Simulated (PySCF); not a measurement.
**NMR shielding calculation, with input and output: C$_{2}$H$_{8}$FPSi$_{2}$**

System: C$_{2}$H$_{8}$FPSi$_{2}$.
Method: GIAO PBE/def2-TZVP NMR shielding, non-relativistic, gas phase (PySCF 2.14.0).

The geometry comes from this level: GFN2-xTB. It belongs to a series of runs on one base structure; here: PBE/def2-TZVP; conv 1e-07. Figures and captions count atoms from 1; the log counts them from 0 in places.

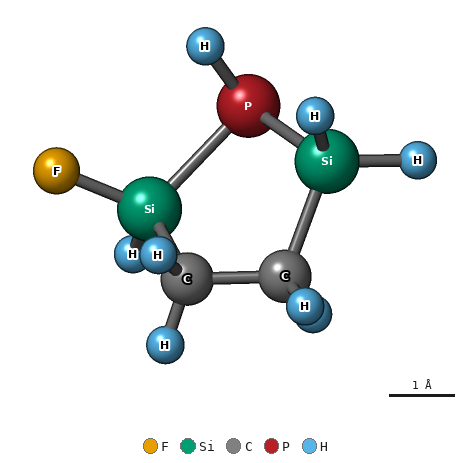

The structure as given in the input (ball-and-stick view, seen at a tilt).

Summary:

- outcome: converged
- total energy: −1100.730827 hartree
- HOMO: −6.24 eV
- LUMO: −1.61 eV
- dipole moment: 2.01 D
- isotropic shielding, F: 343.0 ppm
- isotropic shielding, Si: 255.0 to 344.7 ppm
- isotropic shielding, C: 164.2 to 175.9 ppm
- isotropic shielding, P: 634.1 ppm
- isotropic shielding, H: 25.4 to 31.4 ppm
- hardware: 1 CPU thread, shared host
- wall time: 50 s
- peak memory: 0.76 GiB

Notes:

Settings chosen away from the usual ones: PBE/def2-TZVP; conv 1e-07.

Input:
```
{"job": {"kind": "nmr", "xc": "PBE", "basis": "def2-TZVP", "pop": true, "scf": {"conv": 1e-07}}, "charge": 0, "multiplicity": 1}
F      2.766288     0.503747     0.763343
Si     1.523807    -0.500808     0.499136
C      0.672950     0.061052    -1.115753
C     -0.827816    -0.220685    -1.062633
Si    -1.578616     0.326474     0.613644
P     -0.037470    -0.357033     2.100205
H      2.152064    -1.813591     0.452106
H      0.837199     1.134305    -1.241242
H      1.117830    -0.424818    -1.985053
H     -1.335109     0.263144    -1.897764
H     -0.992398    -1.294319    -1.179046
H     -1.787093     1.779199     0.631365
H     -2.844247    -0.361271     0.874753
H      0.331933     0.904128     2.524773
```

The first line tells a small driver script what to run in PySCF; the rest is the geometry in Å.

Run as:
```bash
OMP_NUM_THREADS=1 python <driver script> task.json out
```

What the program printed:
```
final grid: 112776 points
cycle   1  E = -1100.6135290549  dE =  3.695e-01  |g| = 7.641e-01  |ddm| = 2.918e+00
cycle   2  E = -1100.2879304559  dE =  3.256e-01  |g| = 1.524e+00  |ddm| = 1.857e+00
cycle   3  E = -1100.7244025930  dE = -4.365e-01  |g| = 1.697e-01  |ddm| = 1.377e+00
cycle   4  E = -1100.7292218412  dE = -4.819e-03  |g| = 8.475e-02  |ddm| = 2.003e-01
cycle   5  E = -1100.7307146899  dE = -1.493e-03  |g| = 1.884e-02  |ddm| = 7.177e-02
cycle   6  E = -1100.7308004169  dE = -8.573e-05  |g| = 9.689e-03  |ddm| = 2.593e-02
cycle   7  E = -1100.7308263222  dE = -2.591e-05  |g| = 1.459e-03  |ddm| = 1.016e-02
cycle   8  E = -1100.7308269575  dE = -6.354e-07  |g| = 3.878e-04  |ddm| = 1.676e-03
cycle   9  E = -1100.7308269936  dE = -3.601e-08  |g| = 1.204e-04  |ddm| = 4.443e-04
converged SCF energy = -1100.7308269936

GIAO shielding tensors (ppm)
atom      isotropic    diamagn.    paramagn.     s11        s22        s33       span
  0 F      342.988     464.901    -121.914    322.304    344.353    362.307     40.002
  1 Si     254.954     875.195    -620.242    192.789    277.693    294.379    101.590
  2 C      164.180     244.515     -80.334    147.127    171.053    174.361     27.234
  3 C      175.904     242.398     -66.494    161.772    177.472    188.466     26.694
  4 Si     344.710     878.956    -534.246    270.266    358.336    405.528    135.261
  5 P      634.066     966.086    -332.020    551.595    620.649    729.955    178.360
  6 H       25.402      29.229      -3.827     22.564     23.248     30.393      7.829
  7 H       30.864      30.985      -0.121     26.851     28.855     36.886     10.035
  8 H       29.801      29.485       0.316     25.027     28.242     36.136     11.109
  9 H       30.170      29.211       0.959     25.019     28.192     37.301     12.282
 10 H       31.142      30.366       0.776     26.379     28.825     38.222     11.843
 11 H       26.690      30.336      -3.645     23.275     24.464     32.331      9.056
 12 H       26.901      29.801      -2.900     22.921     24.951     32.831      9.910
 13 H       31.357      30.779       0.579     26.015     27.146     40.912     14.897
```

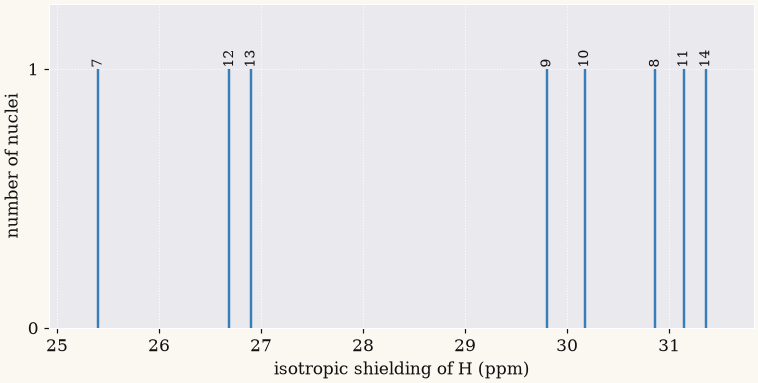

Isotropic shieldings of the hydrogen nuclei in this fixed geometry, labelled by atom number; shielding grows to the right, so chemical shift grows to the left. The least shielded is H7 (25.4 ppm), the most shielded H14 (31.4 ppm).

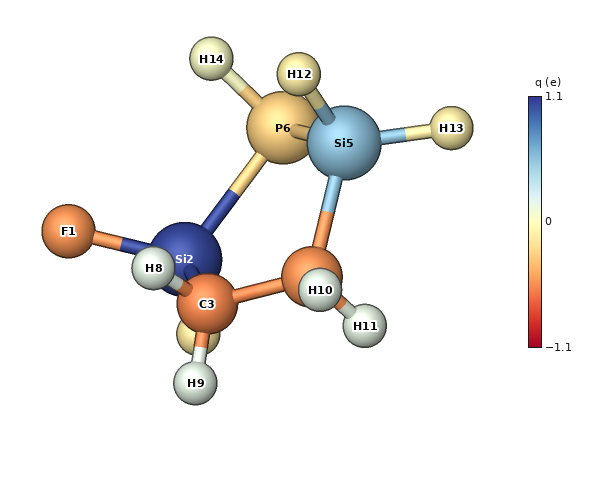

IAO charges, as the colour of each atom (ball-and-stick view, seen at a tilt; atoms are numbered from 1 in the order of the input). By element: F −0.52, Si +0.56 to +1.02, C −0.56 to −0.53, P −0.28 and H −0.14 to +0.16 e.

Hardware: one thread of AMD EPYC 7B13. The machine was shared with other jobs.
